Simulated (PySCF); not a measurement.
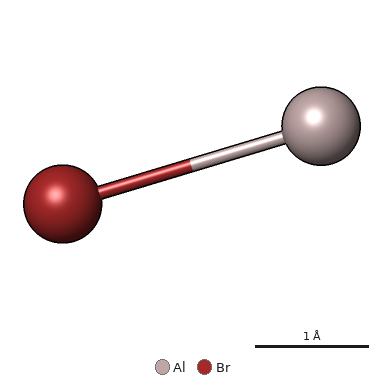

A diatomic species, drawn at its M06-L/3-21G bond length. The species is neutral and a spin singlet. Program: PySCF 2.14.0; non-relativistic.

Give the equilibrium distance, the harmonic wavenumber and the dissociation energy to ground-configuration atoms with M06-L/3-21G; MP2/3-21G; PBE/3-21G; SCS-MP2/3-21G.

The species is AlBr.

| level | r_e (Å) | ω_e (cm⁻¹) | D_e (eV) |
| --- | --- | --- | --- |
| M06-L/3-21G | 2.407 | 350 | 4.22 |
| MP2/3-21G | 2.423 | 344 | 3.60 |
| PBE/3-21G | 2.414 | 345 | 4.33 |
| SCS-MP2/3-21G | 2.427 | 341 | 3.57 |
